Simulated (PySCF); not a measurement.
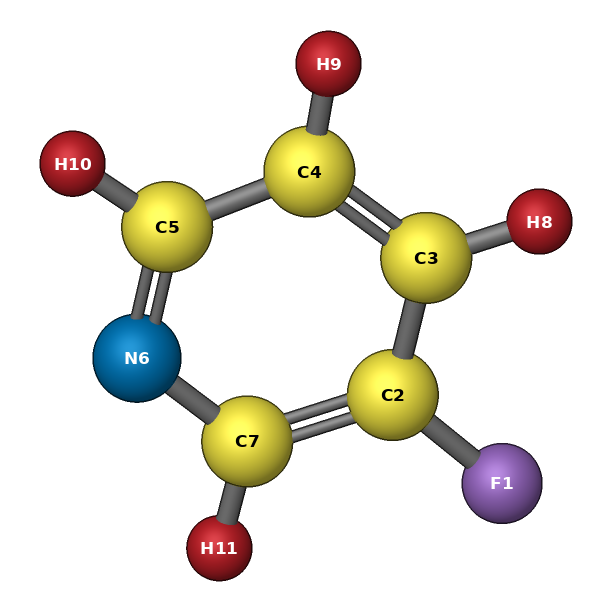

The questions are on isotropic NMR shieldings of the C atoms. Computed geometry: GFN2-xTB optimisation. No frequency run is at hand to confirm it as a minimum. Properties computed with GIAO PBE0/pcSseg-1 NMR shielding, non-relativistic, gas phase (PySCF 2.14.0).

### Which C atom is the most shielded (lowest chemical shift)?

C3 (58.3 ppm).

### Which C atom is the least shielded (highest chemical shift)?

C2 (17.6 ppm).

### How wide is the range of C shifts?

40.7 ppm.

List the isotropic NMR shieldings of the C atoms.

| atom | σ (ppm) |
| --- | --- |
| C2 | 17.6 |
| C3 | 58.3 |
| C4 | 57.6 |
| C5 | 35.8 |
| C7 | 42.4 |

Time and hardware: the PBE0/pcSseg-1 NMR shielding run behind this (11 atoms in its input) took 9.2 s of wall time on one thread (processor not recorded).
